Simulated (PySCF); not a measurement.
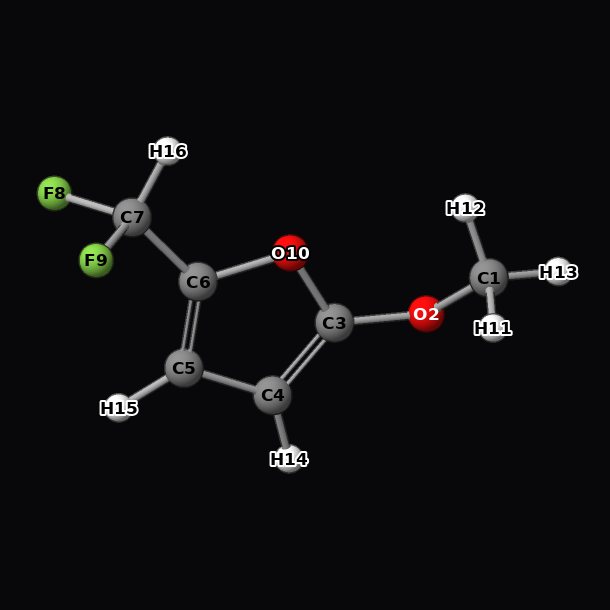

The questions are on isotropic NMR shieldings of the O atoms. Geometry: an image of a reaction path computed with GFN2-xTB, not a minimum. Method: GIAO PBE0/pcSseg-1 NMR shielding, non-relativistic, gas phase (PySCF 2.14.0).

Give the isotropic NMR shieldings of the O atoms atom by atom.

| atom | σ (ppm) |
| --- | --- |
| O2 | 251.9 |
| O10 | 50.3 |

The PBE0/pcSseg-1 NMR shielding run behind this (16 atoms in its input) needed 47 s of wall time on one thread of Arm Neoverse N1, with a peak memory of 0.9 GiB. The host was shared, so the time is rough.
